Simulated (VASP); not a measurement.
# MnS: cell size against the level of theory, part 3 of 7

Which functional gives the lattice of MnS as experiment finds it, and is a dearer one worth its cost? LASPH is on for some levels and off for others; the table marks which. The start is a cell from a database of measured crystal structures.

VASP 6.6.1, plane waves and PAW; the level of theory is named at each step.

So far. Step 2 (Magnetic order: ferromagnetic): The run ends ferromagnetic with a largest moment of 4.55 μB, and the mesh shows a gap of 0.34 eV. Step 3 (Magnetic order: antiferromagnetic, q = (0, 0, 1/2)): The energy lies -34.4 meV an atom from the first pattern. The run ends antiferromagnetic with a largest moment of 4.45 μB, and the mesh shows a gap of 2.03 eV.

The database entry behind the starting cell differs from later determinations by our own check (an axis about 0.2 % short against later determinations), so it need not match the best structure at ambient conditions.

## 4. Magnetic order: antiferromagnetic, q = (1/2, 1/2, 0)

Level of this step: LDA, DFT+U (Mn d 4 eV), spin-polarised from an antiferromagnetic start; plane waves and PAW (Mn_pv, S) (VASP).

Next, a pattern with opposite moments, which needs a doubled cell; q is given in the reciprocal vectors of the primitive cell.

INCAR

```
SYSTEM = MnS
PREC = Accurate
ENCUT = 400
EDIFF = 1E-06
NELM = 100
ISMEAR = -1
SIGMA = 0.05
LREAL = .FALSE.
ALGO = Normal
GGA = CA
NBANDS = 27
ISPIN = 2
MAGMOM = 4 -4 0 0
LDAU = .TRUE.
LDAUTYPE = 2
LDAUL = 2 -1
LDAUU = 4 0
LDAUJ = 0 0
LDAUPRINT = 1
LASPH = .TRUE.
LMAXMIX = 4
LORBIT = 11
LWAVE = .FALSE.
LCHARG = .FALSE.
KPAR = 4
ISIF = 2
```

POSCAR

```
MnS
1.0
    0.0000000000      5.2090000000      5.2090000000
    2.6045000000      2.6045000000      5.2090000000
    2.6045000000      2.6045000000      0.0000000000
Mn S
2 2
Direct
    0.0000000000      0.0000000000      0.0000000000
    0.5000000000      0.0000000000      0.0000000000
    0.0000000000      0.5000000000      0.5000000000
    0.5000000000      0.5000000000      0.5000000000
```

KPOINTS

```
Automatic mesh
0
Gamma
7 7 7
0 0 0
```

PAW data sets: Mn_pv and S (PBE family, release 64).

Started as:

```sh
> mpirun -np 4 vasp_std
```

What it wrote:

```text
[... set-up lines as in an earlier step ...]
 entering main loop
       N       E                     dE             d eps       ncg     rms          rms(c)
DAV:   1     0.333554583864E+03    0.33355E+03   -0.18383E+04  4736   0.126E+03
DAV:   2    -0.133977490680E+01   -0.33489E+03   -0.32330E+03  4410   0.376E+02
DAV:   3    -0.260493014832E+02   -0.24710E+02   -0.24284E+02  4999   0.106E+02
DAV:   4    -0.267159863698E+02   -0.66668E+00   -0.66336E+00  5051   0.175E+01
DAV:   5    -0.267279511739E+02   -0.11965E-01   -0.11961E-01  5048   0.263E+00    0.156E+01
DAV:   6    -0.267971038023E+02   -0.69153E-01   -0.21576E+01  4505   0.460E+01    0.171E+01
DAV:   7    -0.275513450503E+02   -0.75424E+00   -0.26914E+00  4558   0.137E+01    0.916E+00
DAV:   8    -0.275261453045E+02    0.25200E-01   -0.26983E-01  5011   0.439E+00    0.514E+00
DAV:   9    -0.275320435815E+02   -0.58983E-02   -0.39185E-02  4825   0.203E+00    0.491E-01
DAV:  10    -0.275342154337E+02   -0.21719E-02   -0.11221E-02  5201   0.137E+00    0.289E-01
DAV:  11    -0.275344411707E+02   -0.22574E-03   -0.12675E-03  5192   0.244E-01    0.142E-01
DAV:  12    -0.275344807369E+02   -0.39566E-04   -0.10647E-04  5078   0.883E-02    0.578E-02
DAV:  13    -0.275344879295E+02   -0.71926E-05   -0.11616E-05  5081   0.279E-02    0.207E-02
DAV:  14    -0.275344879652E+02   -0.35759E-07   -0.16605E-06  3195   0.948E-03
   1 F= -.27534488E+02 E0= -.27534486E+02  d E =-.319565E-05  mag=     0.0000
```

Run time: 68 s. Hardware: 4 MPI ranks of AMD EPYC 7R43, shared host; peak memory 0.8 GiB; 4.4 min of CPU time.

Parts of OUTCAR (step 4):

```text
  LATTYP: Found a simple tetragonal cell.
 ALAT       =     3.6833192232
 C/A-ratio  =     1.4142135624

 Subroutine GETGRP returns: Found 16 space group operations
 (whereof 16 operations were pure point group operations)

The static configuration has the point symmetry D_4h.

 Found     40 irreducible k-points:

   k-points           NKPTS =     40   k-points in BZ     NKDIM =     40   number of bands    NBANDS=     27

   dimension x,y,z NGX =    48 NGY =   42 NGZ =   24
   dimension x,y,z NGXF=    96 NGYF=   84 NGZF=   48

   ENCUT  =  400.0 eV  29.40 Ry    5.42 a.u.  12.01 10.40  6.01*2*pi/ulx,y,z

   NELECT =      38.0000    total number of electrons

atom =   1  type =  1  l = 2

 onsite density matrix

spin component  1

  0.9321  0.0000 -0.0000 -0.0000 -0.0000
  0.0000  0.9299 -0.0000  0.0000  0.0000
 -0.0000 -0.0000  0.9533  0.0000  0.0000
 -0.0000  0.0000  0.0000  0.9299  0.0000
 -0.0000  0.0000  0.0000  0.0000  0.9533

spin component  2

  0.0181  0.0000 -0.0000 -0.0000 -0.0000
  0.0000  0.0199  0.0000 -0.0000  0.0000
 -0.0000  0.0000  0.0846 -0.0000  0.0000
 -0.0000 -0.0000 -0.0000  0.0199 -0.0000
 -0.0000  0.0000  0.0000 -0.0000  0.0880

 occupancies and eigenvectors

  o =  0.0181  v =  0.0000  0.0000  0.0000  0.0000  0.0000  1.0000 -0.0000  0.0000  0.0000  0.0000      0.0000  0.0000  0.0000  0.0000  0.0000  0.0000  0.0000  0.0000  0.0000  0.0000
  o =  0.0199  v =  0.0000  0.0000  0.0000  0.0000  0.0000  0.0000  0.6085  0.0000  0.7935  0.0000      0.0000  0.0000  0.0000  0.0000  0.0000  0.0000  0.0000  0.0000  0.0000  0.0000
  o =  0.0199  v =  0.0000  0.0000  0.0000  0.0000  0.0000 -0.0000 -0.7935 -0.0000  0.6085  0.0000      0.0000  0.0000  0.0000  0.0000  0.0000  0.0000  0.0000  0.0000  0.0000  0.0000
  o =  0.0846  v =  0.0000  0.0000  0.0000  0.0000  0.0000 -0.0000 -0.0000  1.0000  0.0000 -0.0000      0.0000  0.0000  0.0000  0.0000  0.0000  0.0000  0.0000  0.0000  0.0000  0.0000
  o =  0.0880  v =  0.0000  0.0000  0.0000  0.0000  0.0000  0.0000  0.0000 -0.0000  0.0000 -1.0000      0.0000  0.0000  0.0000  0.0000  0.0000  0.0000  0.0000  0.0000  0.0000  0.0000
  o =  0.9299  v =  0.0000  0.4692  0.0000  0.8831 -0.0000  0.0000  0.0000  0.0000  0.0000  0.0000      0.0000  0.0000  0.0000  0.0000  0.0000  0.0000  0.0000  0.0000  0.0000  0.0000
  o =  0.9299  v =  0.0000  0.8831  0.0000 -0.4692 -0.0000  0.0000  0.0000  0.0000  0.0000  0.0000      0.0000  0.0000  0.0000  0.0000  0.0000  0.0000  0.0000  0.0000  0.0000  0.0000
  o =  0.9321  v =  1.0000  0.0000  0.0000  0.0000  0.0000  0.0000  0.0000  0.0000  0.0000  0.0000      0.0000  0.0000  0.0000  0.0000  0.0000  0.0000  0.0000  0.0000  0.0000  0.0000
  o =  0.9533  v =  0.0000  0.0000 -1.0000 -0.0000  0.0000  0.0000  0.0000  0.0000  0.0000  0.0000      0.0000  0.0000  0.0000  0.0000  0.0000  0.0000  0.0000  0.0000  0.0000  0.0000
  o =  0.9533  v =  0.0000  0.0000  0.0000  0.0000  1.0000  0.0000  0.0000  0.0000  0.0000  0.0000      0.0000  0.0000  0.0000  0.0000  0.0000  0.0000  0.0000  0.0000  0.0000  0.0000

atom =   2  type =  1  l = 2

 onsite density matrix

spin component  1

  0.0181  0.0000 -0.0000 -0.0000  0.0000
  0.0000  0.0199  0.0000 -0.0000  0.0000
 -0.0000  0.0000  0.0846 -0.0000 -0.0000
 -0.0000 -0.0000 -0.0000  0.0199  0.0000
  0.0000  0.0000 -0.0000  0.0000  0.0880

spin component  2

 occupancies and eigenvectors

  o =  0.0181  v =  1.0000 -0.0000  0.0000  0.0000 -0.0000  0.0000  0.0000  0.0000  0.0000  0.0000      0.0000  0.0000  0.0000  0.0000  0.0000  0.0000  0.0000  0.0000  0.0000  0.0000
  o =  0.0199  v =  0.0000  0.8702 -0.0000  0.4927  0.0000  0.0000  0.0000  0.0000  0.0000  0.0000      0.0000  0.0000  0.0000  0.0000  0.0000  0.0000  0.0000  0.0000  0.0000  0.0000
  o =  0.0199  v = -0.0000 -0.4927  0.0000  0.8702  0.0000  0.0000  0.0000  0.0000  0.0000  0.0000      0.0000  0.0000  0.0000  0.0000  0.0000  0.0000  0.0000  0.0000  0.0000  0.0000
  o =  0.0846  v = -0.0000  0.0000  1.0000  0.0000  0.0000  0.0000  0.0000  0.0000  0.0000  0.0000      0.0000  0.0000  0.0000  0.0000  0.0000  0.0000  0.0000  0.0000  0.0000  0.0000
  o =  0.0880  v =  0.0000 -0.0000 -0.0000 -0.0000  1.0000  0.0000  0.0000  0.0000  0.0000  0.0000      0.0000  0.0000  0.0000  0.0000  0.0000  0.0000  0.0000  0.0000  0.0000  0.0000
  o =  0.9299  v =  0.0000  0.0000  0.0000  0.0000  0.0000  0.0000  0.4604  0.0000  0.8877  0.0000      0.0000  0.0000  0.0000  0.0000  0.0000  0.0000  0.0000  0.0000  0.0000  0.0000
  o =  0.9299  v =  0.0000  0.0000  0.0000  0.0000  0.0000  0.0000  0.8877  0.0000 -0.4604  0.0000      0.0000  0.0000  0.0000  0.0000  0.0000  0.0000  0.0000  0.0000  0.0000  0.0000
  o =  0.9321  v =  0.0000  0.0000  0.0000  0.0000  0.0000  1.0000  0.0000  0.0000  0.0000  0.0000      0.0000  0.0000  0.0000  0.0000  0.0000  0.0000  0.0000  0.0000  0.0000  0.0000
  o =  0.9533  v =  0.0000  0.0000  0.0000  0.0000  0.0000  0.0000  0.0000 -1.0000  0.0000 -0.0000      0.0000  0.0000  0.0000  0.0000  0.0000  0.0000  0.0000  0.0000  0.0000  0.0000
  o =  0.9533  v =  0.0000  0.0000  0.0000  0.0000  0.0000  0.0000 -0.0000 -0.0000 -0.0000  1.0000      0.0000  0.0000  0.0000  0.0000  0.0000  0.0000  0.0000  0.0000  0.0000  0.0000

 E-fermi :   6.5607

 spin component 1
 k-point     1 :       0.0000    0.0000    0.0000
  band No.  band energies     occupation
    ...
     15       3.2108      1.00000
     16       3.2108      1.00000
     17       4.8428      1.00000
     18       4.8435      1.00000
     19       4.8435      1.00000
     20       7.0335      0.00008
     21       7.4732      0.00000
     22       8.1296      0.00000
     23       8.5330      0.00000
     24       8.5330      0.00000
    ...

 k-point     2 :       0.1429    0.0000    0.0000
  band No.  band energies     occupation
    ...
     15       2.7126      1.00000
     16       3.4376      1.00000
     17       4.0333      1.00000
     18       4.6735      1.00000
     19       4.9087      1.00000
     20       7.4273      0.00000
     21       8.1570      0.00000
     22       8.5079      0.00000
     23       8.5588      0.00000
     24       8.5853      0.00000
    ...

 k-point     3 :       0.2857    0.0000    0.0000
  band No.  band energies     occupation
    ...
     15       1.9563      1.00000
     16       3.1314      1.00000
     17       3.5629      1.00000
     18       4.2252      1.00000
     19       5.3772      1.00000
     20       8.1145      0.00000
     21       8.5243      0.00000
     22       8.6183      0.00000
     23       8.7414      0.00000
     24       9.4287      0.00000
    ...

 k-point     4 :       0.4286    0.0000    0.0000
  band No.  band energies     occupation
    ...
     15       2.2744      1.00000
     16       2.8959      1.00000
     17       3.5004      1.00000
     18       3.7360      1.00000
     19       5.9653      0.99999
     20       8.5397      0.00000
     21       8.6680      0.00000
     22       8.9100      0.00000
     23       8.9106      0.00000
     24      10.3827      0.00000
    ...

  Total       -1.7071398     -1.7071398     -1.6480683      0.0000000      0.0000000     -0.0000000
  in kB      -38.7031742    -38.7031742    -37.3639446      0.0000000      0.0000000     -0.0000000
  external PRESSURE =     -38.2567643 kB  Pullay stress =       0.0000000 kB

  energy-cutoff  :      400.00
  volume of cell :       70.67
      direct lattice vectors                 reciprocal lattice vectors
     0.000000000  5.209000000  5.209000000    -0.191975427  0.191975427  0.000000000
     2.604500000  2.604500000  5.209000000     0.191975427 -0.191975427  0.191975427
     2.604500000  2.604500000  0.000000000     0.191975427  0.191975427 -0.191975427

 POSITION                                       TOTAL-FORCE (eV/Angst)
 -----------------------------------------------------------------------------------
      0.00000      0.00000      0.00000        -0.000000     -0.000000      0.000000
      0.00000      2.60450      2.60450         0.000000      0.000000     -0.000000
      2.60450      2.60450      2.60450        -0.000000      0.000000      0.000000
      2.60450      5.20900      5.20900         0.000000     -0.000000      0.000000
 -----------------------------------------------------------------------------------
    total drift:                                0.000000      0.000000      0.000000

  FREE ENERGIE OF THE ION-ELECTRON SYSTEM (eV)
  ---------------------------------------------------
  free  energy   TOTEN  =       -27.5344879652 eV

  energy  without entropy=      -27.5344847696  energy(sigma->0) =      -27.53448637

 total charge
# of ion       s       p       d       tot
------------------------------------------
    1        0.230   6.180   4.910  11.320
    2        0.230   6.180   4.910  11.320
    3        1.312   2.416   0.000   3.728
    4        1.312   2.416   0.000   3.728
--------------------------------------------------
tot          3.084  17.192   9.821  30.097

 magnetization (x)
# of ion       s       p       d       tot
------------------------------------------
    1        0.033   0.031   4.458   4.521
    2       -0.033  -0.031  -4.458  -4.521
    3       -0.006  -0.027   0.000  -0.034
    4        0.006   0.027   0.000   0.034
--------------------------------------------------
tot          0.000   0.000   0.000   0.000

[... 6 further parts left out ...]
```

At this level the cell is under a tension of 3.8 GPa, so at these settings it is away from equilibrium.

Numbers from this step:

```
SCF cycles                     : 14
irreducible k-points           : 40
symmetry operations            : 16
free energy (TOTEN)            : -27.53 eV
Fermi energy                   : 6.561 eV
pressure                       : -3.826 GPa
valence top at k               : 0.2857, -0.4286, 0.1429
conduction bottom at k         : 0, 0, 0
least direct gap at k          : 0, 0, 0
gap on the k-mesh              : 1.015 eV
least direct gap on the k-mesh : 2.190 eV
```

Spin moment in the PAW sphere by atom:

```
atom  spin moment in the PAW sphere (μB)
 Mn1                                4.52
 Mn2                               -4.52
  S3                               -0.03
  S4                                0.03
```

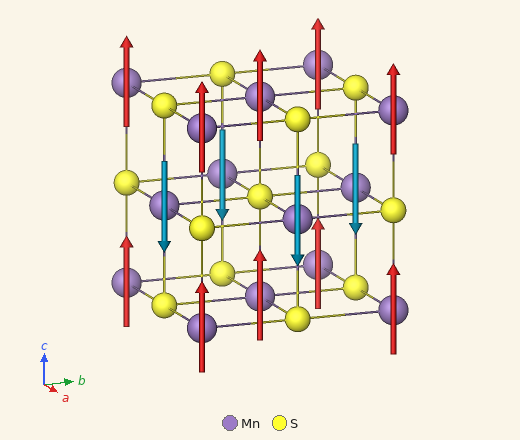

Spin moment in the PAW sphere as arrows, the longest 4.52 μB. Up and down stand for the sign. Arrows give size and sign along the axis of quantisation, drawn up and down the page. The two directions have two colours. Some periodic images of atoms are drawn too.

The energy lies -9.8 meV an atom from the first pattern. The run ends antiferromagnetic with a largest moment of 4.52 μB, and the mesh shows a gap of 1.01 eV.

## 5. The orders side by side

This step: collinear orders at LDA, DFT+U (Mn d 4 eV); plane waves and PAW (VASP 6.6.1).

This step runs nothing: it gathers the runs above.

Patterns, by row:

```
                               start  atoms  energy less that of the first (meV/atom)  largest site moment (μB)          end state
                       ferromagnetic      2                                         0                      4.55      ferromagnetic
  antiferromagnetic, q = (0, 0, 1/2)      4                                     -34.4                      4.45  antiferromagnetic
antiferromagnetic, q = (1/2, 1/2, 0)      4                                      -9.8                      4.52  antiferromagnetic
```

The session goes on in the lowest magnetic state found: antiferromagnetic, q = (0, 0, 1/2). The next one lies 24.6 meV an atom higher. The search used LDA + U; the runs below name their own level.

(Continued in part 4 of 7.)

[Lines on the potential files, build, host, timing and source positions are cut from VASP's logs without a mark.]

[Logs are printed without paths, hosts, clocks, repeated set-up lines and the standing remarks that a program may print on its own settings, such as how far it seeks lower states.]

[Hosts, paths, dates, database ids (printed as entryN), source tags and the programs' standing remarks are cut or masked in the printed files.]

[A measured line is paired with the nearest computed mode of its activity, which favours agreement.]

[In band tables of VASP the shares of atoms and orbitals are scaled to a sum of 1 inside the atoms' spheres.]
